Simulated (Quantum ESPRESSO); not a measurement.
## FeO: projected density-of-states run (part 1 of 2)

System: FeO (P6₃/mmc, 4 atoms in the cell).
Method: Kohn-Sham DFT of a periodic cell, PBEsol, DFT+U, GBRV 1.5 PBEsol, spin-polarised (Quantum ESPRESSO 7.5).

The structure was built on a prototype by a generator; it need not be a known phase.

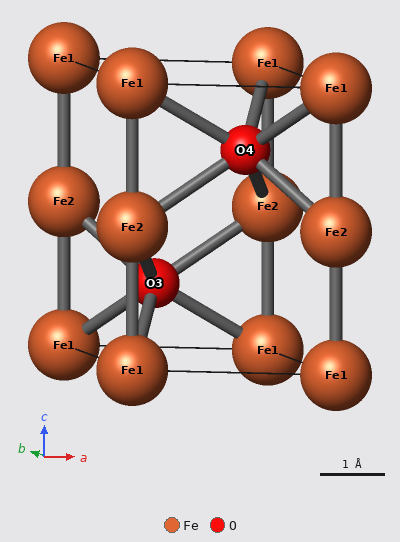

The structure as given in the input (ball-and-stick view of the cell of the calculation, seen slightly off an axis; atoms are numbered from 1 in the order of the input). Near neighbours in the crystal (not all of them lie inside the picture): Fe has 2 Fe at 2.27 Å and 6 O at 2.19 Å; O has 6 Fe at 2.19 Å.

**Input file**
```
&CONTROL
  calculation = 'scf'
  prefix = 'pwscf'
  outdir = './tmp'
  pseudo_dir = './pseudo'
  tprnfor = .true.
  tstress = .true.
  disk_io = 'low'
/
&SYSTEM
  ibrav = 0
  nat = 4
  ntyp = 3
  ecutwfc = 45
  ecutrho = 360
  nbnd = 34
  occupations = 'smearing'
  smearing = 'gaussian'
  degauss = 0.00367493
  nspin = 2
  starting_magnetization(1) = 0.25
  starting_magnetization(2) = -0.25
  starting_magnetization(3) = 0
  tot_magnetization = 0
/
&ELECTRONS
  conv_thr = 0.0001
  electron_maxstep = 120
  mixing_beta = 0.3
  mixing_ndim = 12
  startingwfc = 'atomic'
/
ATOMIC_SPECIES
Fe1   55.8450 fe_pbesol_v1.5.uspp.F.UPF
Fe2   55.8450 fe_pbesol_v1.5.uspp.F.UPF
O     15.9990 o_pbesol_v1.2.uspp.F.UPF
CELL_PARAMETERS angstrom
   3.2541700300    0.0000000000    0.0000000000
  -1.6270850100    2.8181939100    0.0000000000
   0.0000000000    0.0000000000    4.5355163400
ATOMIC_POSITIONS crystal
Fe1    0.0000000000    0.0000000000    0.0000000000
Fe2    0.0000000000    0.0000000000    0.5000000000
O      0.3333333333    0.6666666667    0.2500000000
O      0.6666666667    0.3333333333    0.7500000000
K_POINTS automatic
4 4 2 0 0 0
HUBBARD {ortho-atomic}
U Fe1-3d 5.0
U Fe2-3d 5.0
```

**File nscf.in**
```
&CONTROL
  calculation = 'nscf'
  prefix = 'pwscf'
  outdir = './tmp'
  pseudo_dir = './pseudo'
  disk_io = 'low'
/
&SYSTEM
  ibrav = 0
  nat = 4
  ntyp = 3
  ecutwfc = 45
  ecutrho = 360
  nbnd = 34
  occupations = 'tetrahedra_opt'
  nspin = 2
  starting_magnetization(1) = 0.25
  starting_magnetization(2) = -0.25
  starting_magnetization(3) = 0
/
&ELECTRONS
  conv_thr = 1d-08
  electron_maxstep = 120
  mixing_beta = 0.3
  mixing_ndim = 12
  startingwfc = 'atomic'
/
ATOMIC_SPECIES
Fe1   55.8450 fe_pbesol_v1.5.uspp.F.UPF
Fe2   55.8450 fe_pbesol_v1.5.uspp.F.UPF
O     15.9990 o_pbesol_v1.2.uspp.F.UPF
CELL_PARAMETERS angstrom
   3.2541700300    0.0000000000    0.0000000000
  -1.6270850100    2.8181939100    0.0000000000
   0.0000000000    0.0000000000    4.5355163400
ATOMIC_POSITIONS crystal
Fe1    0.0000000000    0.0000000000    0.0000000000
Fe2    0.0000000000    0.0000000000    0.5000000000
O      0.3333333333    0.6666666667    0.2500000000
O      0.6666666667    0.3333333333    0.7500000000
K_POINTS automatic
6 6 3 0 0 0
HUBBARD {ortho-atomic}
U Fe1-3d 5.0
U Fe2-3d 5.0
```

**File projwfc.in**
```
&PROJWFC
  prefix = 'pwscf'
  outdir = './tmp'
  filpdos = 'p'
  Emin = -15
  Emax = 10
  DeltaE = 0.05
/
```

Launched with:
```bash
OMP_NUM_THREADS=1 pw.x -in pw.in > pw.out
OMP_NUM_THREADS=1 pw.x -in nscf.in > nscf.out
OMP_NUM_THREADS=1 projwfc.x -in projwfc.in > projwfc.out
```

**The program's output**
```
This program is part of the open-source Quantum ESPRESSO suite
     for quantum simulation of materials; please cite
         "P. Giannozzi et al., J. Phys.:Condens. Matter 21 395502 (2009);
         "P. Giannozzi et al., J. Phys.:Condens. Matter 29 465901 (2017);
         "P. Giannozzi et al., J. Chem. Phys. 152 154105 (2020);
          URL
     in publications or presentations arising from this work. More details at

     Message from routine setup:
     using ibrav=0 with symmetry is DISCOURAGED, use correct ibrav instead

     G-vector sticks info
     --------------------
     sticks:   dense  smooth     PW     G-vecs:    dense   smooth      PW
     Sum         931     475    151                32397    11407    1911

     Using Slab Decomposition

     bravais-lattice index     =            0
     lattice parameter (alat)  =       6.1495  a.u.
     unit-cell volume          =     280.6949 (a.u.)^3
     number of atoms/cell      =            4
     number of atomic types    =            3
     number of electrons       =        44.00 (up:  22.00, down:  22.00)
     number of Kohn-Sham states=           34
     kinetic-energy cutoff     =      45.0000  Ry
     charge density cutoff     =     360.0000  Ry
     scf convergence threshold =      1.0E-04
     mixing beta               =       0.3000
     number of iterations used =           12  plain     mixing
     Exchange-correlation= SLA  PW   PSX  PSC
                           (   1   4  10   8   0   0   0)
     Hubbard projectors: ortho-atomic
     Hubbard parameters of DFT+U (Dudarev formulation) in eV:
     U(Fe1-3d) =  5.0000
     U(Fe2-3d) =  5.0000

     Internal variables: lda_plus_u =T, lda_plus_u_kind = 0

     Internal variables: orbital_resolved =F, hub_pot_fix =F, apply_U = F

     celldm(1)=   6.149490  celldm(2)=   0.000000  celldm(3)=   0.000000
     celldm(4)=   0.000000  celldm(5)=   0.000000  celldm(6)=   0.000000

     crystal axes: (cart. coord. in units of alat)
               a(1) = (   1.000000   0.000000   0.000000 )
               a(2) = (  -0.500000   0.866025   0.000000 )
               a(3) = (   0.000000   0.000000   1.393755 )

     reciprocal axes: (cart. coord. in units 2 pi/alat)
               b(1) = (  1.000000  0.577350 -0.000000 )
               b(2) = (  0.000000  1.154701  0.000000 )
               b(3) = (  0.000000 -0.000000  0.717486 )

     PseudoPot. # 1 for Fe read from file:
     fe_pbesol_v1.5.uspp.F.UPF
     Pseudo is Ultrasoft + core correction, Zval = 16.0
     Generated by new atomic code, or converted to UPF format
     Using radial grid of  861 points,  6 beta functions with:
                l(1) =   0
                l(2) =   0
                l(3) =   1
                l(4) =   1
                l(5) =   2
                l(6) =   2
     Q(r) pseudized with  8 coefficients,  rinner =    1.000   1.000   1.000
                                                       1.000   1.000

     PseudoPot. # 2 for Fe read from file:
     fe_pbesol_v1.5.uspp.F.UPF
     Pseudo is Ultrasoft + core correction, Zval = 16.0
     Generated by new atomic code, or converted to UPF format
     Using radial grid of  861 points,  6 beta functions with:
                l(1) =   0
                l(2) =   0
                l(3) =   1
                l(4) =   1
                l(5) =   2
                l(6) =   2
     Q(r) pseudized with  8 coefficients,  rinner =    1.000   1.000   1.000
                                                       1.000   1.000

     PseudoPot. # 3 for O  read from file:
     o_pbesol_v1.2.uspp.F.UPF
     Pseudo is Ultrasoft + core correction, Zval =  6.0
     Generated by new atomic code, or converted to UPF format
     Using radial grid of  737 points,  5 beta functions with:
                l(1) =   0
                l(2) =   0
                l(3) =   1
                l(4) =   1
                l(5) =   2
     Q(r) pseudized with  8 coefficients,  rinner =    0.900   0.900   0.900
                                                       0.900   0.900

     atomic species   valence    mass     pseudopotential
     Fe1              16.00    55.84500     Fe( 1.00)
     Fe2              16.00    55.84500     Fe( 1.00)
     O                 6.00    15.99900     O ( 1.00)

     Starting magnetic structure
     atomic species   magnetization
     Fe1             0.250
     Fe2            -0.250
     O               0.000

     12 Sym. Ops., with inversion, found

   Cartesian axes

     site n.     atom                  positions (alat units)
         1        Fe1    tau(   1) = (   0.0000000   0.0000000   0.0000000  )
         2        Fe2    tau(   2) = (   0.0000000   0.0000000   0.6968776  )
         3        O      tau(   3) = (   0.0000000   0.5773503   0.3484388  )
         4        O      tau(   4) = (   0.5000000   0.2886751   1.0453164  )

     number of k points=     8  Gaussian smearing, width (Ry)=  0.0037
                       cart. coord. in units 2pi/alat
        k(    1) = (   0.0000000   0.0000000   0.0000000), wk =   0.0312500
        k(    2) = (   0.0000000   0.0000000  -0.3587431), wk =   0.0312500
        k(    3) = (   0.0000000   0.2886751   0.0000000), wk =   0.1875000
        k(    4) = (   0.0000000   0.2886751  -0.3587431), wk =   0.1875000
        k(    5) = (   0.0000000  -0.5773503   0.0000000), wk =   0.0937500
        k(    6) = (   0.0000000  -0.5773503  -0.3587431), wk =   0.0937500
        k(    7) = (   0.2500000   0.4330127   0.0000000), wk =   0.1875000
        k(    8) = (   0.2500000   0.4330127  -0.3587431), wk =   0.1875000

     Dense  grid:    32397 G-vectors     FFT dimensions: (  40,  40,  54)

     Smooth grid:    11407 G-vectors     FFT dimensions: (  27,  27,  40)

     Check: negative core charge=   -0.000015
     Generating pointlists ...
     new r_m :   0.2782 (alat units)  1.7106 (a.u.) for type    1
     new r_m :   0.2782 (alat units)  1.7106 (a.u.) for type    2
     new r_m :   0.2782 (alat units)  1.7106 (a.u.) for type    3

     Initial potential from superposition of free atoms

     starting charge      42.0000, renormalised to      44.0000

     STARTING HUBBARD OCCUPATIONS:

     =================== HUBBARD OCCUPATIONS ===================
     ------------------------ ATOM    1 ------------------------
     Tr[ns(  1)] (up, down, total) =   5.00000  0.00000  5.00000
     Atomic magnetic moment for atom   1 =   5.00000
     SPIN  1
     eigenvalues:
       1.000  1.000  1.000  1.000  1.000
     eigenvectors (columns):
       1.000  0.000  0.000  0.000  0.000
       0.000  1.000  0.000  0.000  0.000
       0.000  0.000  1.000  0.000  0.000
       0.000  0.000  0.000  1.000  0.000
       0.000  0.000  0.000  0.000  1.000
     occupation matrix ns (before diag.):
       1.000  0.000  0.000  0.000  0.000
       0.000  1.000  0.000  0.000  0.000
       0.000  0.000  1.000  0.000  0.000
       0.000  0.000  0.000  1.000  0.000
       0.000  0.000  0.000  0.000  1.000
     SPIN  2
     eigenvalues:
       0.000  0.000  0.000  0.000  0.000
     eigenvectors (columns):
       1.000  0.000  0.000  0.000  0.000
       0.000  1.000  0.000  0.000  0.000
       0.000  0.000  1.000  0.000  0.000
       0.000  0.000  0.000  1.000  0.000
       0.000  0.000  0.000  0.000  1.000
     occupation matrix ns (before diag.):
       0.000  0.000  0.000  0.000  0.000
       0.000  0.000  0.000  0.000  0.000
       0.000  0.000  0.000  0.000  0.000
       0.000  0.000  0.000  0.000  0.000
       0.000  0.000  0.000  0.000  0.000
     ------------------------ ATOM    2 ------------------------
     Tr[ns(  2)] (up, down, total) =   0.00000  5.00000  5.00000
     Atomic magnetic moment for atom   2 =  -5.00000
     SPIN  1
     eigenvalues:
       0.000  0.000  0.000  0.000  0.000
     eigenvectors (columns):
       1.000  0.000  0.000  0.000  0.000
       0.000  1.000  0.000  0.000  0.000
       0.000  0.000  1.000  0.000  0.000
       0.000  0.000  0.000  1.000  0.000
       0.000  0.000  0.000  0.000  1.000
     occupation matrix ns (before diag.):
       0.000  0.000  0.000  0.000  0.000
       0.000  0.000  0.000  0.000  0.000
       0.000  0.000  0.000  0.000  0.000
       0.000  0.000  0.000  0.000  0.000
       0.000  0.000  0.000  0.000  0.000
     SPIN  2
     eigenvalues:
       1.000  1.000  1.000  1.000  1.000
     eigenvectors (columns):
       1.000  0.000  0.000  0.000  0.000
       0.000  1.000  0.000  0.000  0.000
       0.000  0.000  1.000  0.000  0.000
       0.000  0.000  0.000  1.000  0.000
       0.000  0.000  0.000  0.000  1.000
     occupation matrix ns (before diag.):
       1.000  0.000  0.000  0.000  0.000
       0.000  1.000  0.000  0.000  0.000
       0.000  0.000  1.000  0.000  0.000
       0.000  0.000  0.000  1.000  0.000
       0.000  0.000  0.000  0.000  1.000

     Number of occupied Hubbard levels =   10.0000

     Atomic wfc used for Hubbard projectors are orthogonalized

     Starting wfcs are   34 atomic wfcs

     Self-consistent Calculation

     iteration #  1     ecut=    45.00 Ry     beta= 0.30
     Davidson diagonalization with overlap
     ethr =  1.00E-02,  avg # of iterations =  3.6

     =================== HUBBARD OCCUPATIONS ===================
     ------------------------ ATOM    1 ------------------------
     Tr[ns(  1)] (up, down, total) =   4.81553  0.59497  5.41051
     Atomic magnetic moment for atom   1 =   4.22056
     SPIN  1
     eigenvalues:
       0.924  0.964  0.964  0.981  0.981
     eigenvectors (columns):
       1.000  0.000  0.000  0.000  0.000
      -0.000 -0.000  0.856  0.345 -0.386
       0.000 -0.856 -0.000  0.386  0.345
      -0.000  0.518  0.000  0.639  0.569
      -0.000  0.000 -0.518  0.569 -0.639
     occupation matrix ns (before diag.):
       0.924  0.000  0.000  0.000  0.000
       0.000  0.969  0.000 -0.000  0.008
       0.000  0.000  0.969  0.008  0.000
       0.000 -0.000  0.008  0.977 -0.000
       0.000  0.008  0.000 -0.000  0.977
     SPIN  2
     eigenvalues:
       0.051  0.051  0.087  0.087  0.320
     eigenvectors (columns):
      -0.000 -0.000  0.000 -0.000 -1.000
      -0.057 -0.092 -0.874  0.473 -0.000
      -0.092  0.057  0.473  0.874 -0.000
       0.845 -0.524  0.052  0.096 -0.000
       0.524  0.845 -0.096  0.052 -0.000
     occupation matrix ns (before diag.):
       0.320  0.000  0.000  0.000  0.000
       0.000  0.086  0.000 -0.000  0.004
       0.000  0.000  0.086  0.004  0.000
       0.000 -0.000  0.004  0.051 -0.000
       0.000  0.004  0.000 -0.000  0.051
     ------------------------ ATOM    2 ------------------------
     Tr[ns(  2)] (up, down, total) =   0.59497  4.81553  5.41051
     Atomic magnetic moment for atom   2 =  -4.22056
     SPIN  1
     eigenvalues:
       0.051  0.051  0.087  0.087  0.320
     eigenvectors (columns):
      -0.000 -0.000  0.000  0.000 -1.000
       0.063  0.088 -0.614 -0.782 -0.000
       0.088 -0.063  0.782 -0.614 -0.000
       0.808 -0.580 -0.086  0.067  0.000
       0.580  0.808  0.067  0.086 -0.000
     occupation matrix ns (before diag.):
       0.320  0.000  0.000 -0.000  0.000
       0.000  0.086  0.000 -0.000 -0.004
       0.000  0.000  0.086 -0.004  0.000
      -0.000 -0.000 -0.004  0.051 -0.000
       0.000 -0.004  0.000 -0.000  0.051
     SPIN  2
     eigenvalues:
       0.924  0.964  0.964  0.981  0.981
     eigenvectors (columns):
      -1.000  0.000  0.000  0.000  0.000
       0.000  0.824 -0.229 -0.158  0.493
       0.000  0.229  0.824 -0.493 -0.158
       0.000  0.138  0.499  0.815  0.261
       0.000  0.499 -0.138  0.261 -0.815
     occupation matrix ns (before diag.):
       0.924  0.000  0.000  0.000  0.000
       0.000  0.969  0.000 -0.000 -0.008
       0.000  0.000  0.969 -0.008  0.000
       0.000 -0.000 -0.008  0.977 -0.000
       0.000 -0.008  0.000 -0.000  0.977

     Number of occupied Hubbard levels =   10.8210

     total energy              =    -563.86770820 Ry
     estimated scf accuracy    <       1.74874496 Ry

     total magnetization       =     0.00 Bohr mag/cell
     absolute magnetization    =     8.67 Bohr mag/cell

     iteration #  2     ecut=    45.00 Ry     beta= 0.30
     Davidson diagonalization with overlap
     ethr =  3.97E-03,  avg # of iterations =  2.1

     total energy              =    -564.36986634 Ry
     estimated scf accuracy    <       0.46967215 Ry
```

The Quantum ESPRESSO run behind this (4 atoms in its input) took 33 s (wall time) on one thread of Arm Neoverse V2. The host was shared, so the time is rough.
